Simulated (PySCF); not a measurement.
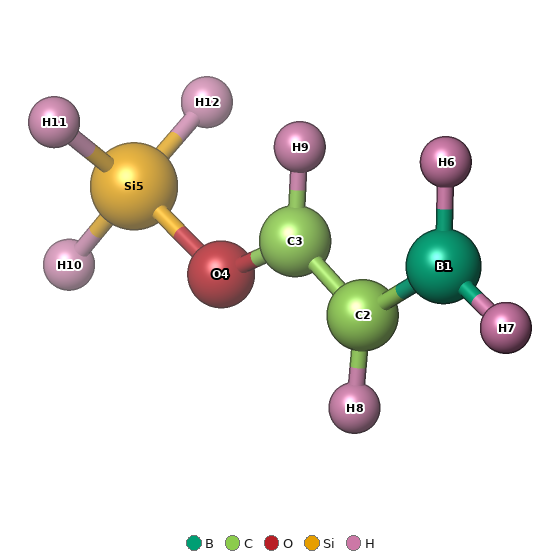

Geometry used (C₂H₇BOSi, SMILES B/C=C/O[SiH3]).

Kohn-Sham orbital energies near the frontier, B3LYP/def2-SVPD in PySCF 2.14.0, at a PBE0-D3(BJ)/def2-SVP geometry (no frequency check), isolated molecule; empty levels in grey, levels within 0.03 eV side by side.

Question: Where do the frontier orbitals lie?

Answer: HOMO at −7.28 eV, LUMO at −1.77 eV, 5.51 eV apart.

Question: On which atoms do HOMO and LUMO mostly sit?

Answer: HOMO: C2 37 %, C3 22 %, O4 20 %. LUMO: B1 34 %, C3 25 %, C2 14 % (Löwdin shares).

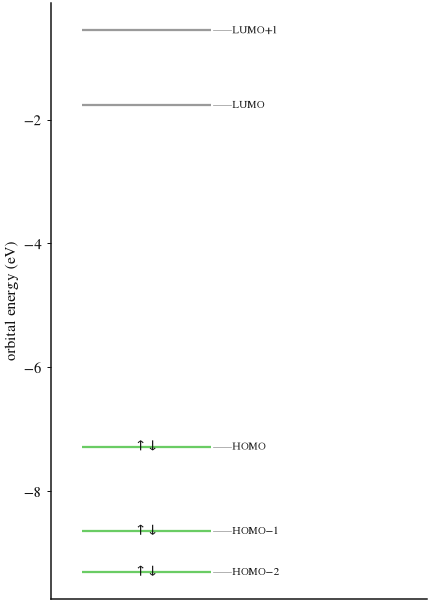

Note: one conformer of a flexible molecule; empty levels above zero depend strongly on the basis.

Run time: the TDDFT B3LYP/def2-SVPD run behind this (12 atoms in its input) took 40 s of wall time on one thread of Arm Neoverse V1, with a peak memory of 0.75 GiB. The host was shared with other jobs, which can slow a run.
